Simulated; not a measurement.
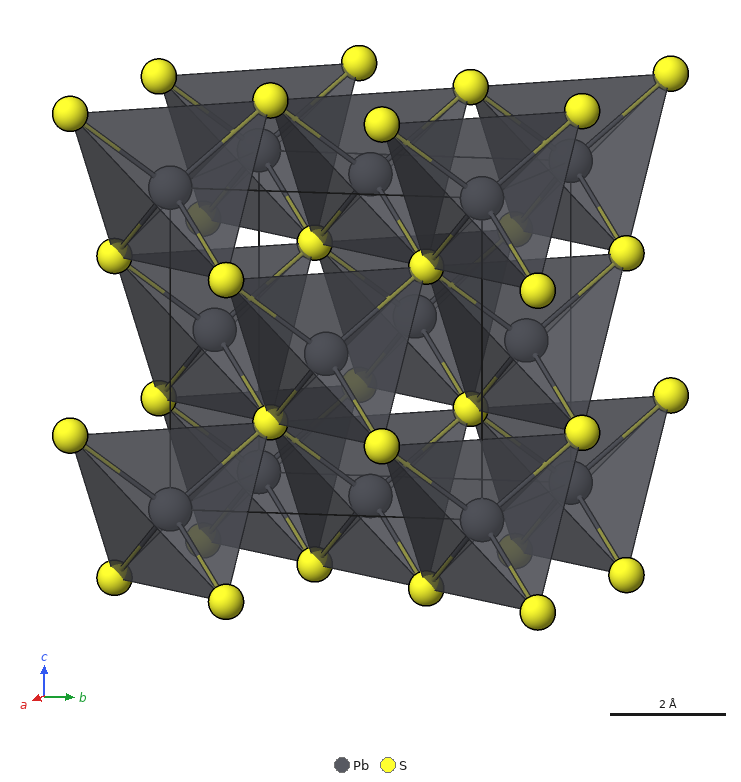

*The structure (polyhedral view of the cell 4 times as large as that of the calculation, set on its symmetry axes, seen slightly off an axis; polyhedra are completed across the faces of the cell). An atom can appear more than once, as a periodic image.*

**Run report: PbS, single-point calculation**

PbS (2 atoms in the cell), set up with DFT, PBEsol, plane waves, PAW.

**Input file**
```yaml
crystal:
  lattice:
    - [0.0, 2.8192670396, 2.8192670396]
    - [2.8192670396, 0.0, 2.8192670396]
    - [2.8192670396, 2.8192670396, 0.0]
  atoms:
    - { symbol: Pb, position: [0.0, 0.0, 0.0] }
    - { symbol: S, position: [0.25, 0.25, 0.25] }
kpoints:
  mp_grid: { grid: [12, 12, 12] }
scf:
  occupations: { method: fermi_dirac, width: 0.05 }
  max_iter: 50
hamiltonian:
  xc: pbesol
  pseudopotentials: { kind: paw, core: large }
output:
  forces: true
  stress: true
  eigenvalues: true
basis:
  ENCUT: 0.3
```

Hardware: 1 thread of Arm Neoverse V1, 24 GiB of memory available, shared host.

Launch command:
```bash
dft run input.yaml --threads 1 --pin off --max-ram 2048MiB --backend cpu --events-out ev --progress --plain --runs-dir out
```

**Output**
```
Error: YAML parse error: error: line 22 column 3: unknown field `ENCUT`, expected one of ecutwfc, ecutrho_ratio, smooth_cutoff_half_width, xc_grid, low_memory, fft_grid_basis, precision, gaussian, splines
  --> <input>:22:3
   |
20 |   eigenvalues: true
21 | basis:
22 |   ENCUT: 0.3
   |   ^ unknown field `ENCUT`, expected one of ecutwfc, ecutrho_ratio, smooth_cutoff_half_width, xc_grid, low_memory, fft_grid_basis, precision, gaussian, splines
```

**What the run reported**

```csv
quantity,value
outcome,refused by the program
space group (tolerance 0.01 Å),F-43m (216)
```

This input holds a deliberate fault: a keyword of another program (`basis.ENCUT`). The program refused the input: “YAML parse error: error: line 22 column 3: unknown field `ENCUT`, expected one of ecutwfc, ecutrho_ratio, smooth_cutoff_half_width, xc_grid, low_memory, fft_grid_basis, precision, gaussian, splines --> <input>:22:3 | 20 | eigenvalues: true 21 | basis: 22 | ENCUT: 0.3 | ^ unknown field `ENCUT`, expected one of ecutwfc, …”

The run behind this (2 atoms in its input) lasted 0.02 s of wall time on one thread of Arm Neoverse V1. The machine was shared, so the time is rough. The program was a development build.
